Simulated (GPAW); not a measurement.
# STM contrast on TiSi2N4 monolayer

What would a tunnelling microscope show on TiSi2N4 monolayer?

Main program and level: GPAW 26.7.0; GPAW, PAW setups; layer in a repeated cell with vacuum, relaxation of atoms and in-plane cell, in the first sound run; inputs show where later runs differ.

## (1) The structure

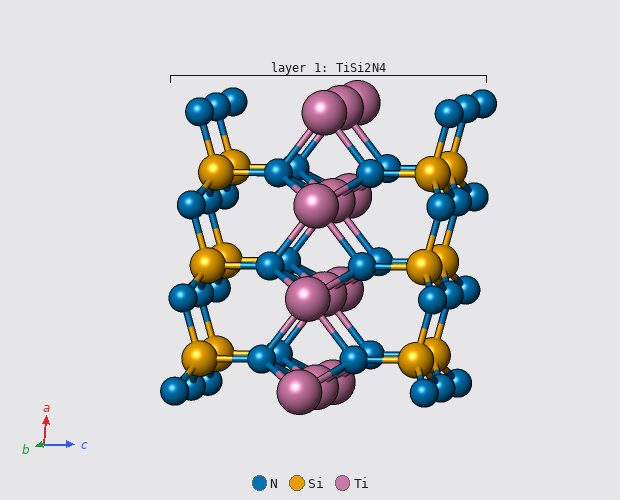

The cell as given, from the side, with the c axis across the page (nitrogen blue, silicon orange, titanium pink). 3×2×1 cells are drawn. Bonds to atoms that aren't drawn are left out. Some periodic images of atoms are drawn too.

The cell holds 7 atoms: 4 N, 2 Si and 1 Ti. Cell: a = 2.920 Å, b = 2.920 Å, c = 21.043 Å, α = 90.0°, β = 90.0°, γ = 120.0°. Vacuum lies along c.

## (2) Relaxation

Forces are removed first; all later runs use this geometry.

The input, run.py:

```python
import json
import numpy as np
from ase import Atoms
from ase.filters import FrechetCellFilter
from ase.optimize import BFGS
from gpaw import GPAW, PW

slab = Atoms(
    ['N', 'Si', 'N', 'Ti', 'N', 'Si', 'N'],
    positions=[
        [0.00000, 0.00000, 7.00000],
        [-0.00000, 1.68586, 7.46943],
        [-0.00000, 1.68586, 9.21943],
        [0.00000, 0.00000, 10.52126],
        [-0.00000, 1.68586, 11.82310],
        [-0.00000, 1.68586, 13.57310],
        [0.00000, 0.00000, 14.04253]],
    cell=[[2.92, 0.0, 0.0], [-1.46, 2.52879, 0.0], [0.0, 0.0, 21.0425]],
    pbc=[True, True, True])

slab.calc = GPAW(mode=PW(600), xc='PBE', kpts={'size': (12, 12, 1), 'gamma': True},
                 occupations={'name': 'fermi-dirac', 'width': 0.05}, nbands='200%',
                 convergence={'density': 1e-05}, maxiter=200,
                 symmetry={'tolerance': 1e-3}, txt='slab.txt')
result = {}
# The in-plane cell is free; stress needs a cell that repeats along all three vectors
path = []
opt = BFGS(FrechetCellFilter(slab, mask=[1, 1, 0, 0, 0, 1]), maxstep=0.2)
opt.attach(lambda: path.append((slab.get_potential_energy(), slab.positions.tolist(), slab.get_forces().tolist())))
result['relaxed'] = bool(opt.run(fmax=0.02, steps=45))
result['path'] = path
result['cell'] = slab.cell.tolist()
print('in-plane lattice', slab.cell.cellpar().round(4)[[0, 1, 5]])
energy = slab.get_potential_energy()
fermi = slab.calc.get_fermi_level()
v = slab.calc.get_electrostatic_potential().mean((0, 1)) - fermi
n = slab.calc.get_pseudo_density().mean((0, 1))
L = slab.cell[2, 2]
z = np.arange(len(v)) * L / len(v)
low, high = slab.positions[:, 2].min(), slab.positions[:, 2].max()
below, above = np.interp([low - 4.8, high + 4.8], z, v)
slopes = [np.interp(x, z, np.gradient(v, z)) for x in (low - 4.8, high + 4.8)]
eps = np.array([[slab.calc.get_eigenvalues(k, s) for k in range(len(slab.calc.get_ibz_k_points()))]
                for s in range(slab.calc.get_number_of_spins())]) - fermi
top, bottom = eps[eps < 0].max(), eps[eps > 0].min()
dipole = slab.get_dipole_moment()[2]
print(f'energy {energy:.4f} eV, Fermi level {fermi:.4f} eV, dipole {dipole:.5f} e A')
print(f'potential 4.8 A off the faces, from the Fermi level: lower {below:.4f} eV, upper {above:.4f} eV')
print(f'slope of the potential there: lower {slopes[0]:.5f}, upper {slopes[1]:.5f} eV/A')
print(f'nearest levels on the mesh: {top:.4f} and {bottom:.4f} eV')
print('magnetic moment', round(slab.get_magnetic_moment(), 3))
result.update(energy=energy, fermi=fermi, dipole=dipole, below=below, above=above, slopes=slopes, edges=[top, bottom],
              z=z.tolist(), v=v.tolist(), n=n.tolist(), positions=slab.positions.tolist(),
              forces=slab.get_forces(apply_constraint=False).tolist(), moments=slab.get_magnetic_moments().tolist())
json.dump(result, open('result.json', 'w'))
```

Command:

```bash
$ OMP_NUM_THREADS=1 OPENBLAS_NUM_THREADS=1 python run.py
```

What it wrote:

```text
Step          Energy          fmax
BFGS:    0      -57.021492        2.649501
BFGS:    1      -57.211982        1.375182
BFGS:    2      -57.330686        0.481657
BFGS:    3      -57.337959        0.429556
BFGS:    4      -57.351218        0.414380
BFGS:    5      -57.353023        0.267708
BFGS:    6      -57.353720        0.078844
BFGS:    7      -57.355048        0.073364
BFGS:    8      -57.360184        0.067837
BFGS:    9      -57.365547        0.067158
BFGS:   10      -57.369503        0.028522
BFGS:   11      -57.370018        0.004372
in-plane lattice [  2.9093   2.9093 120.    ]
energy -57.3700 eV, Fermi level 0.4256 eV, dipole 0.00047 e A
potential 4.8 A off the faces, from the Fermi level: lower 6.1256 eV, upper 6.1230 eV
slope of the potential there: lower -0.00013, upper 0.00128 eV/A
nearest levels on the mesh: -0.6344 and 0.7420 eV
magnetic moment 0.0
```

Wall time 8.1 min (1 thread of INTEL XEON PLATINUM 8581C at 2.30GHz (Emerald Rapids), shared host); peak memory 0.5 GiB.

Numbers from this step:

| Quantity | Value |
| --- | --- |
| dipole along the normal | 4.75e-4 e·Å |
| levels nearest the Fermi level on the mesh | -0.6344, 0.7420 eV from the Fermi level |

The electrostatic potential energy of an electron (without an applied field's), less the Fermi level, planar mean oscillates, so the rows of the table below give means over windows of 1.05 Å about each position, cut where the curve ends. Its maxima inside the range that stand out by 2 % of the span (Å: eV): 8.7: 0.780, 9.7: -6.59, 11.3: -6.59, 12.4: 0.776. Its minima: 7.2: -22.3, 9.4: -12.0, 10.5: -20.5, 11.7: -12.0, 13.9: -22.3.

The electrostatic potential energy of an electron (without an applied field's), less the Fermi level, planar mean by z; means over each step:

```
z (Å)  electrostatic potential energy of an electron (without an applied field's), less the Fermi level, planar mean (eV)
 0.53                                                                                                                6.13
 1.58                                                                                                                6.13
 2.63                                                                                                                6.13
 3.68                                                                                                                6.12
 4.73                                                                                                                6.10
 5.78                                                                                                                5.20
 6.83                                                                                                               -11.2
 7.88                                                                                                               -12.8
 8.93                                                                                                               -3.97
 9.98                                                                                                               -11.7
11.03                                                                                                               -12.1
12.08                                                                                                               -4.36
13.13                                                                                                               -11.9
14.18                                                                                                               -12.2
15.23                                                                                                                5.05
16.28                                                                                                                6.09
17.33                                                                                                                6.12
18.38                                                                                                                6.12
19.43                                                                                                                6.12
20.48                                                                                                                6.12
```

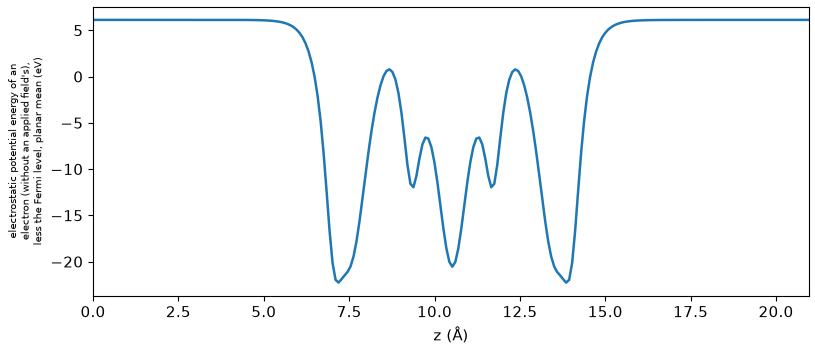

Electrostatic potential energy of an electron (without an applied field's), less the Fermi level, planar mean against z.

The pseudo valence density, planar mean oscillates, so the rows of the table below give means over windows of 2 Å about each position, cut where the curve ends. Its maxima inside the range that stand out by 2 % of the span (Å: e/Å³): 7.2: 0.875, 9.5: 0.761, 10.5: 1.64, 11.6: 0.761, 13.9: 0.875. Its minima: 8.2: 0.245, 9.8: 0.669, 11.2: 0.669, 12.8: 0.245.

Pseudo valence density, planar mean against z; means over each step:

```
z (Å)  pseudo valence density, planar mean (e/Å³)
    2                                           0
    4                                      4.4e-4
    6                                       0.224
    8                                       0.464
   10                                       0.980
   12                                       0.530
   14                                       0.517
   16                                      0.0137
   18                                      2.0e-5
```

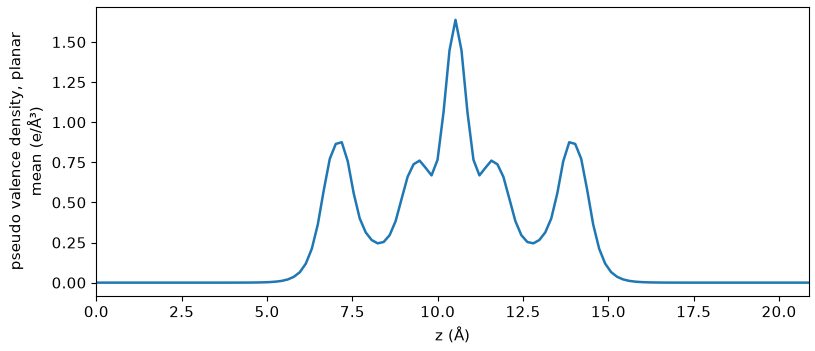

Pseudo valence density, planar mean against z.

The relaxation lowered the energy of the cell by 0.349 eV (energies extrapolated to zero smearing; the optimiser's log prints free energies). The largest force left on a free atom is 0.0044 eV/Å.

## (3) Plane waves, PBE

The work function is the vacuum plateau of the electrostatic potential less the Fermi level; a dipole layer lets the two faces have plateaus of their own.

This step: GPAW, PAW setups; slab in vacuum (GPAW 26.7.0).

The cell differs from the one that the last finished run ended in (c 21.043 → 20.959 Å).

The input, run.py:

```python
import json
import numpy as np
from ase import Atoms
from ase.dft.stm import STM
from gpaw import GPAW, PW

slab = Atoms(
    ['N', 'Si', 'N', 'Ti', 'N', 'Si', 'N'],
    positions=[
        [0.00000, -0.00000, 7.00000],
        [0.00000, 1.67966, 7.53211],
        [0.00000, 1.67966, 9.29153],
        [0.00000, 0.00000, 10.47960],
        [0.00000, 1.67966, 11.66767],
        [0.00000, 1.67966, 13.42710],
        [-0.00000, -0.00000, 13.95921]],
    cell=[[2.90927, 0.0, 0.0], [-1.45463, 2.5195, 0.0], [0.0, 0.0, 20.9592]],
    pbc=[True, True, False])

slab.calc = GPAW(mode=PW(500), xc='PBE', kpts={'size': (12, 12, 1), 'gamma': True},
                 occupations={'name': 'fermi-dirac', 'width': 0.05}, nbands='200%',
                 convergence={'density': 1e-05}, maxiter=200,
                 poissonsolver={'dipolelayer': 'xy'},
                 symmetry={'tolerance': 1e-3}, txt='slab.txt')
result = {}
energy = slab.get_potential_energy()
fermi = slab.calc.get_fermi_level()
v = slab.calc.get_electrostatic_potential().mean((0, 1)) - fermi
n = slab.calc.get_pseudo_density().mean((0, 1))
L = slab.cell[2, 2]
z = np.arange(len(v)) * L / len(v)
low, high = slab.positions[:, 2].min(), slab.positions[:, 2].max()
below, above = np.interp([low - 4.8, high + 4.8], z, v)
slopes = [np.interp(x, z, np.gradient(v, z)) for x in (low - 4.8, high + 4.8)]
eps = np.array([[slab.calc.get_eigenvalues(k, s) for k in range(len(slab.calc.get_ibz_k_points()))]
                for s in range(slab.calc.get_number_of_spins())]) - fermi
top, bottom = eps[eps < 0].max(), eps[eps > 0].min()
dipole = slab.get_dipole_moment()[2]
print(f'energy {energy:.4f} eV, Fermi level {fermi:.4f} eV, dipole {dipole:.5f} e A')
print(f'potential 4.8 A off the faces, from the Fermi level: lower {below:.4f} eV, upper {above:.4f} eV')
print(f'slope of the potential there: lower {slopes[0]:.5f}, upper {slopes[1]:.5f} eV/A')
print(f'nearest levels on the mesh: {top:.4f} and {bottom:.4f} eV')
print('magnetic moment', round(slab.get_magnetic_moment(), 3))
result.update(energy=energy, fermi=fermi, dipole=dipole, below=below, above=above, slopes=slopes, edges=[top, bottom],
              z=z.tolist(), v=v.tolist(), n=n.tolist(), positions=slab.positions.tolist(),
              forces=slab.get_forces(apply_constraint=False).tolist(), moments=slab.get_magnetic_moments().tolist())

# Images need the states of the whole zone, up to time reversal
slab.calc = slab.calc.fixed_density(symmetry={'point_group': False}, txt='states.txt', nbands='290%',
                                    convergence={'bands': 'CBM+1.3'})
stm = STM(slab)
result['stm'] = []
for bias in [-1.0, 1.0]:
    height = high + 3.5
    current = stm.get_averaged_current(bias, height)
    x, y, h = stm.scan(bias, current)
    i, f = divmod(height / L * stm.ldos.shape[2], 1)
    I = abs((1 - f) * stm.ldos[:, :, int(i)] + f * stm.ldos[:, :, int(i) + 1])
    print(f'bias {bias} V: mean current at 3.5 A {current:.4e}, corrugation {np.ptp(h):.4f} A')
    result['stm'].append(dict(bias=bias, current=current, h=(h - high).tolist(), I=I.tolist()))
json.dump(result, open('result.json', 'w'))
```

What it wrote:

```text
energy -55.6154 eV, Fermi level 0.4764 eV, dipole 0.00008 e A
potential 4.8 A off the faces, from the Fermi level: lower 6.1070 eV, upper 6.1047 eV
slope of the potential there: lower -0.00152, upper 0.00152 eV/A
nearest levels on the mesh: -0.6341 and 0.7391 eV
magnetic moment 0.0
bias -1.0 V: mean current at 3.5 A 7.1091e-07, corrugation 0.2505 A
bias 1.0 V: mean current at 3.5 A 4.1888e-07, corrugation 0.1931 A
```

The job ended after 1.9 min (1 thread; peak memory 0.65 GiB).

Numbers from this step:

- dipole along the normal: 7.95e-5 e·Å
- levels nearest the Fermi level on the mesh: -0.6341, 0.7391 eV from the Fermi level
- upper work function: 6.105 eV
- lower work function: 6.107 eV
- corrugation -1: 0.2505 Å
- corrugation 1: 0.1931 Å
- upper ionisation energy: 6.739 eV

The electrostatic potential energy of an electron (without an applied field's), less the Fermi level, planar mean oscillates, so the rows of the table below give means over windows of 1.12 Å about each position, cut where the curve ends. Its maxima inside the range that stand out by 2 % of the span (Å: eV): 8.6: 0.746, 9.7: -6.56, 11.2: -6.56, 12.4: 0.746. Its minima: 7.1: -22.3, 9.4: -11.9, 10.5: -20.6, 11.6: -11.9, 13.8: -22.3.

The electrostatic potential energy of an electron (without an applied field's), less the Fermi level, planar mean by z; means over each step:

```
z (Å)  electrostatic potential energy of an electron (without an applied field's), less the Fermi level, planar mean (eV)
 0.56                                                                                                                6.11
 1.68                                                                                                                6.11
 2.80                                                                                                                6.11
 3.92                                                                                                                6.10
 5.04                                                                                                                6.00
 6.16                                                                                                                2.06
 7.28                                                                                                               -18.8
 8.40                                                                                                               -3.24
 9.52                                                                                                               -8.73
10.64                                                                                                               -15.0
11.76                                                                                                               -6.33
12.88                                                                                                               -8.03
14.00                                                                                                               -14.7
15.12                                                                                                                4.69
16.24                                                                                                                6.06
17.36                                                                                                                6.10
18.48                                                                                                                6.10
19.60                                                                                                                6.11
20.72                                                                                                                6.11
```

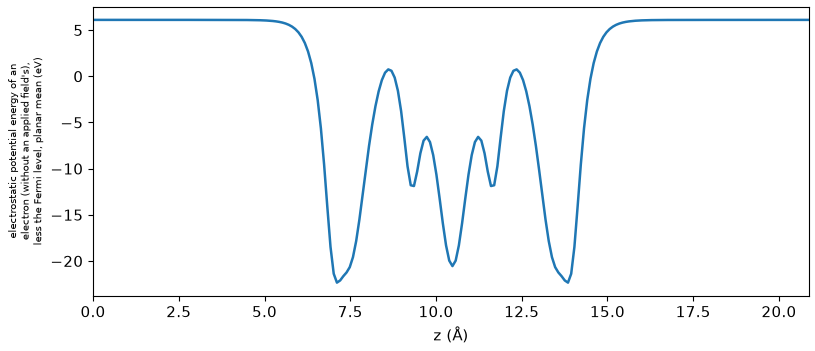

Electrostatic potential energy of an electron (without an applied field's), less the Fermi level, planar mean, plotted against z.

The pseudo valence density, planar mean oscillates, so the rows of the table below give means over windows of 2 Å about each position, cut where the curve ends. Its maxima inside the range that stand out by 2 % of the span (Å: e/Å³): 7.1: 0.879, 9.4: 0.755, 10.5: 1.64, 11.6: 0.755, 13.8: 0.879. Its minima: 8.2: 0.244, 9.7: 0.674, 11.2: 0.674, 12.7: 0.244.

Table of pseudo valence density, planar mean by z; means over each step:

```
z (Å)  pseudo valence density, planar mean (e/Å³)
    2                                      2.6e-6
    4                                      5.0e-4
    6                                       0.242
    8                                       0.458
   10                                       0.985
   12                                       0.519
   14                                       0.512
   16                                      0.0118
   18                                      2.0e-5
```

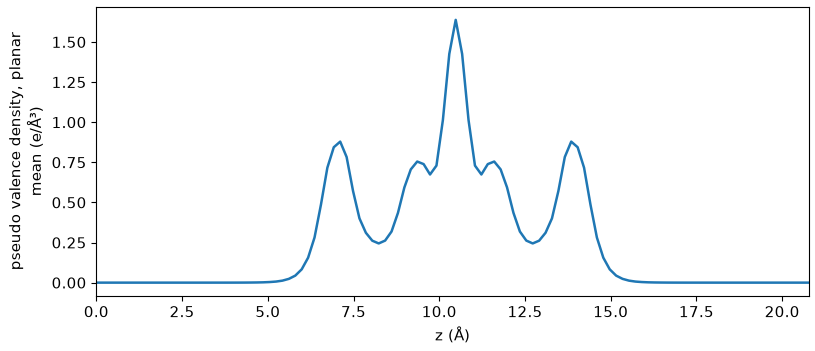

Pseudo valence density, planar mean against z.

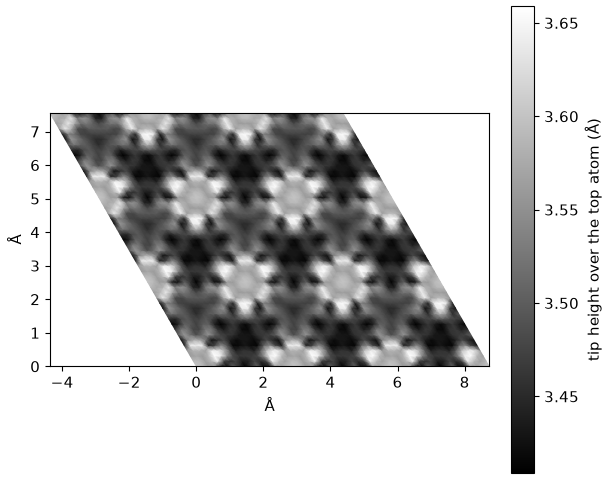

Tip height over the top atom over a1 and a2. Sample bias -1 V, constant current at the mean current 3.5 Å over the top atom. The cell is repeated, with its origin at the lower left corner.

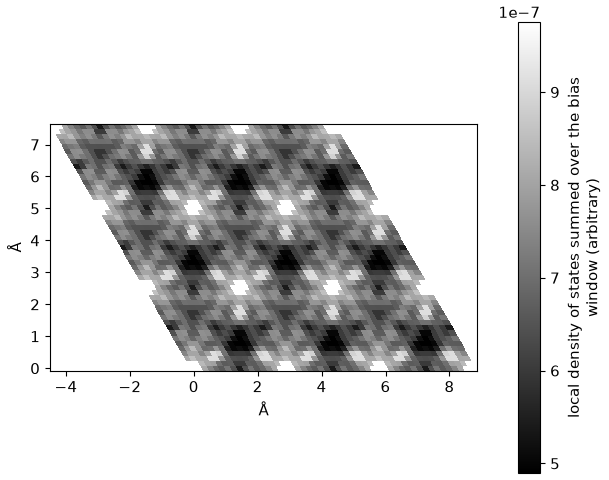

Local density of states summed over the bias window over a1 and a2. Sample bias -1 V, constant height 3.5 Å over the top atom. The cell is repeated, with its origin at the lower left corner.

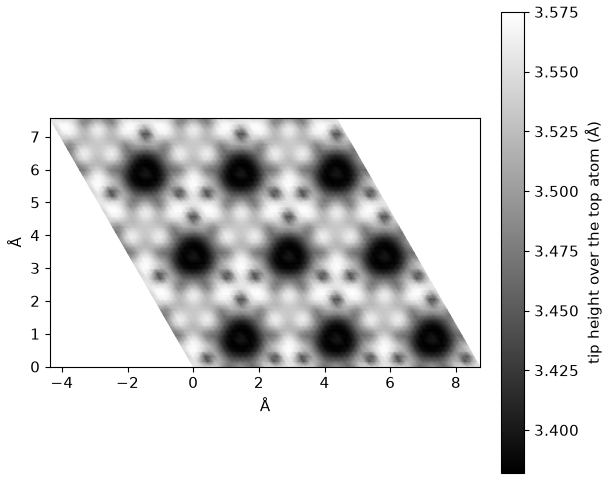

Tip height over the top atom over a1 and a2. Sample bias 1 V, constant current at the mean current 3.5 Å over the top atom. The cell is repeated, with its origin at the lower left corner.

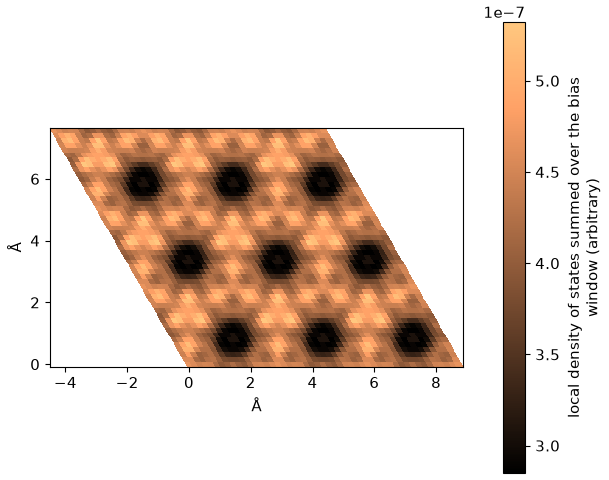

Local density of states summed over the bias window over a1 and a2. Sample bias 1 V, constant height 3.5 Å over the top atom. The cell is repeated, with its origin at the lower left corner.

Force by atom:

```
atom  x (eV/Å)  y (eV/Å)  z (eV/Å)   size
  N1     0.000     0.000    -0.151  0.151
 Si2     0.000     0.000     0.031  0.031
  N3     0.000     0.000     0.098  0.098
 Ti4     0.000     0.000     0.000  0.000
  N5     0.000     0.000    -0.098  0.098
 Si6     0.000     0.000    -0.031  0.031
  N7     0.000     0.000     0.151  0.151
```

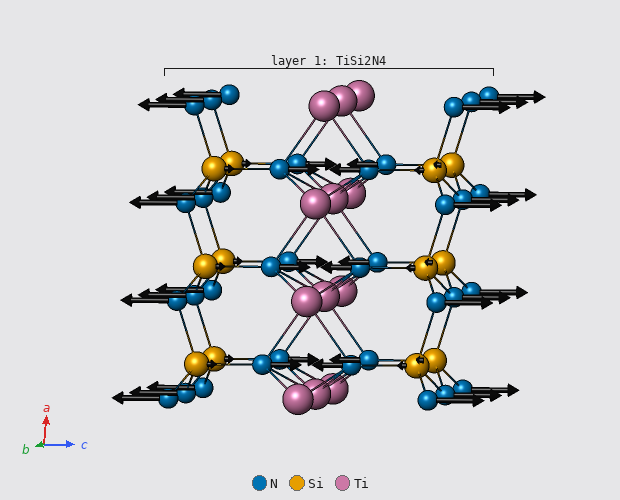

Force as arrows, the longest 0.151 eV/Å. Bonds to atoms that aren't drawn are left out. 3×2×1 cells are drawn. Some periodic images of atoms are drawn too.

The layer is gapped, so the Fermi level lies somewhere inside the gap, set by smearing and numerics, and these work functions are no property of the material; the band edges below the vacuum level are. The potential is flat to 0.002 eV/Å where it is read, so the vacuum is wide enough.

## (4) Results

```yaml
work_function_both_faces_fermi_level_placed_in_the_gap_by_the_smearing: 6.10 eV
ionisation_energy_from_the_upper_face_highest_filled_level_on_the_mesh: 6.74 eV
electron_affinity_from_the_upper_face_lowest_empty_kohn_sham_level_on_the_mesh: 5.37 eV
dipole_along_the_normal: 8.0e-5 e Å
corrugation_at_minus_1_v: 0.251 Å as printed, 0.20 Å or less without short-wave noise
corrugation_at_1_v: 0.193 Å
```

At -1 V GPAW's map carries short-wave noise, which can't be real at this height: without waves under 1.5 Å it spans 0.20 Å against 0.25 Å printed. The reading below uses the filtered value, which may still be too high. The tip height varies by 0.19 to 0.20 Å over the cell, much the same at every bias tried. Negative sample bias images filled states, positive bias empty ones. The levels nearest the Fermi level on the mesh lie 1.37 eV apart, so the slab is gapped there: the smearing puts the Fermi level inside the gap, and from either face the ionisation energy is the work function plus 0.63 eV. Both are Kohn-Sham levels on the mesh, and semilocal gaps are too small, so the affinity tends to come out too large and the ionisation energy too small. The images are of Tersoff-Hamann type: an s-wave tip, no tip-sample forces, heights closer than in a microscope. Biases count from a Fermi level whose place in the gap is arbitrary, so only their reach past the band edges has a meaning. The layer's cell and atoms come from the relaxation; spin-orbit coupling and temperature are left out.

[Logs are printed without paths, hosts, clocks, repeated set-up lines and the standing remarks that a program may print on its own settings, such as how far it seeks lower states.]

[Hosts, paths, dates, database ids (printed as entryN), source tags and the programs' standing remarks are cut or masked in the printed files.]
